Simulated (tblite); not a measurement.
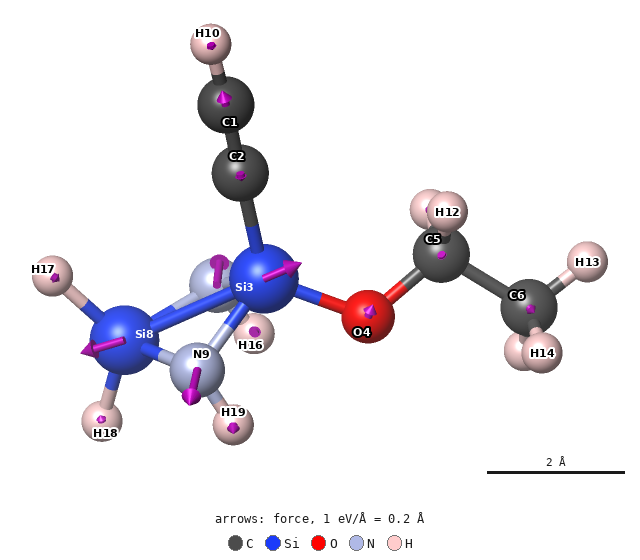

Starting geometry of C4H10N2OSi2 with the computed forces as purple arrows. The picture is a ball-and-stick view, seen at a tilt.

Level of theory: GFN2-xTB geometry optimisation, gas phase in tblite 0.8.0. 

Is this structure relaxed? If not, where do the atoms go?

Answer. It isn't relaxed: the largest force vector, on an N atom, is 4.59 eV/Å. The final displacements have little in common with the starting forces (cosine between the two patterns 0.00). The atom that moves furthest after the best rigid fit is an H atom (2.13 Å). By element the largest moves are H 2.13 Å, O 1.47 Å, C 0.89 Å, N 0.70 Å, Si 0.59 Å. Some distances before and after: Si–Si 2.400 → 2.567 Å, N–Si 1.691 → 1.739 Å, C–Si 1.838 → 1.859 Å, C–O 1.412 → 1.395 Å. Bond angles that change, for instance: Si–N–H 104.2° → 130.9°, Si–N–H 105.3° → 131.6°, Si–N–H 106.1° → 131.9°. Among other motions, torsion angles change about C–O by about 120°, O–Si by about 70°. The energy falls by 41.6 kcal/mol in 228 geometry steps.

Run time: the GFN2-xTB geometry optimisation behind this (19 atoms in its input) took 2.3 s on one thread of Arm Neoverse V1, with a peak memory of 0.18 GiB. The host was shared with other jobs.
